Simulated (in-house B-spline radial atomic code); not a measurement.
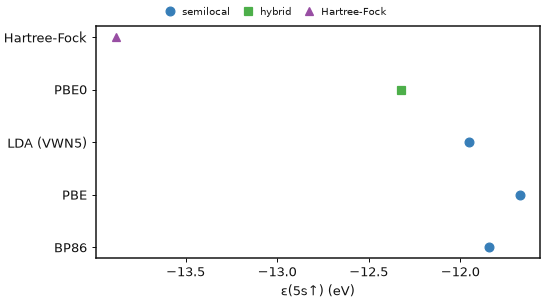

The Tc⁺ ion in the configuration [Kr] 4d5 5s1 (high spin). All runs are non-relativistic, spin-polarised and spherical, computed with an in-house B-spline radial code. Hartree-Fock is the average over the configuration. The plot shows the eigenvalue (eV) of the 5s up orbital by 5 methods.

How much do the methods differ, and in which order?

Answer. The deepest is Hartree-Fock (−13.9) and the shallowest PBE (−11.7), a spread of 2.20 eV. In order (eV): Hartree-Fock (−13.9), PBE0 (−12.3), LDA (VWN5) (−12.0), BP86 (−11.8), PBE (−11.7). On the whole, exact exchange removes self-interaction and deepens occupied levels.

Timing: 5 timed runs behind this needed 0.27 to 0.56 s of wall time each (median 0.45 s), on one thread (processor not recorded).
